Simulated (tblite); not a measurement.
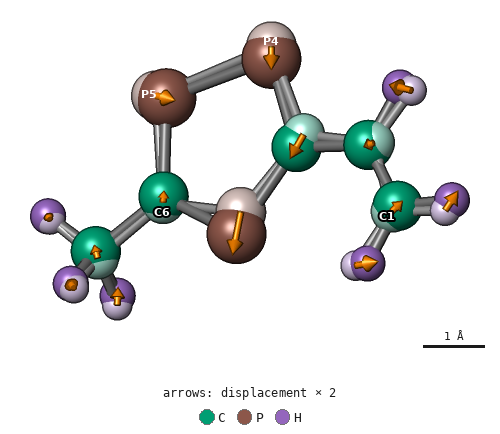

This is a relaxation of C$_{5}$H$_{6}$P$_{3}$ (charge −1). The starting structure is drawn faded, the final one solid; orange arrows show the displacements, 2 times their true length. The two geometries are superimposed by the best rigid fit.

A ball-and-stick model, seen at a tilt.

Computed with tblite, GFN2-xTB geometry optimisation, gas phase. 

**What happened in the run?**

Over 41 geometry steps the energy falls by 166.8 kJ/mol. The atom that moves furthest after the best rigid fit is a P atom (0.39 Å). By element the largest moves are P 0.39 Å, H 0.26 Å, C 0.24 Å. Among the contacts that change: P–P 2.306 → 2.084 Å, C–P 1.923 → 1.742 Å, C–P 1.621 → 1.739 Å, C–P 1.678 → 1.757 Å. Bond angles that change, for instance: C–P–C 120.3° → 97.9°, C–C–P 133.4° → 118.9°, P–C–P 111.3° → 122.5°.
